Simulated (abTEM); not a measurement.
# Monolayer TaSeS in a transmission electron microscope

Monolayer TaSeS (TaS₂ with one face made of Se), with a = 3.409 Å in the plane. Simulated picture (abTEM, multislice) for a parallel beam of 80 keV electrons through the single layer, with a spherical aberration of −15 µm and a 35 mrad aperture. Underfocus counts as positive. On the right, the intensity at the marked columns in five pictures at separate settings of the focus.

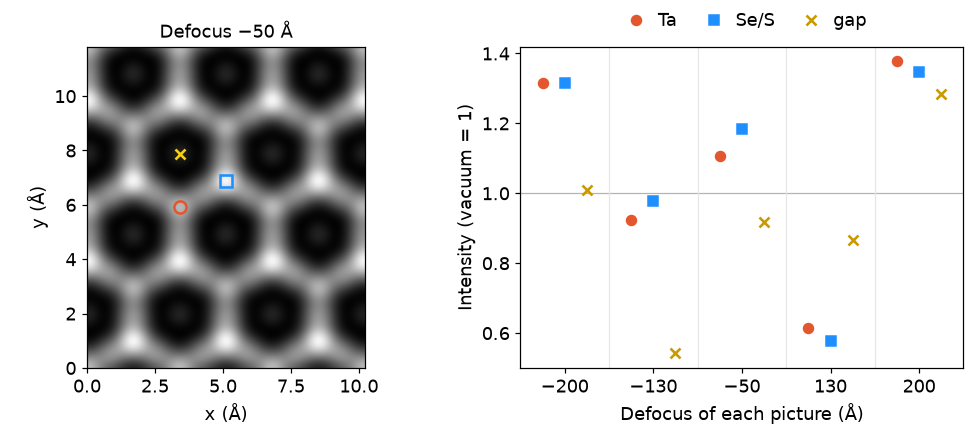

The Se/S column is dark at a defocus of 130 Å (0.58 of the vacuum level) and bright at 200 Å (1.35). So a spot's brightness alone doesn't tell whether an atom sits there. In the picture shown, the darkest of these places is the gap between the columns (0.92) and the brightest the Se/S column (1.18).

Cost of the run (abTEM, HRTEM image, TaSeS): 5.1 s of wall time on 1 thread of Intel Xeon Platinum 8375C at 2.90GHz (Ice Lake), shared host.
